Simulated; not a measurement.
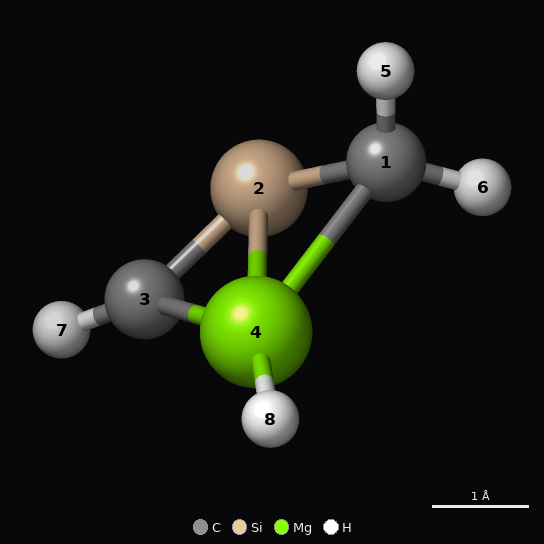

The view is orthographic, and the bar gives the scale. The geometry was computed by an optimisation with PBE0-D4/def2-TZVP. No frequency run is at hand to confirm it as a minimum.

Reconstruct the coordinates (Å) as seen: x to the right, y up, z towards the viewer, origin at the mean of the atomic positions.

```xyz
8
C2H4MgSi
C    1.10   0.90   0.02
Si  -0.23   0.63  -1.14
C   -1.42  -0.53  -0.91
Mg  -0.26  -0.87   0.91
H    1.09   1.85   0.56
H    2.10   0.64  -0.31
H   -2.28  -0.85  -1.47
H   -0.11  -1.78   2.35
```

Run time: the PBE0-D4/def2-TZVP run behind this (8 atoms in its input) took 31 s of wall time on 2 threads of Arm Neoverse V1. The host was shared with other jobs. The program was a development build.
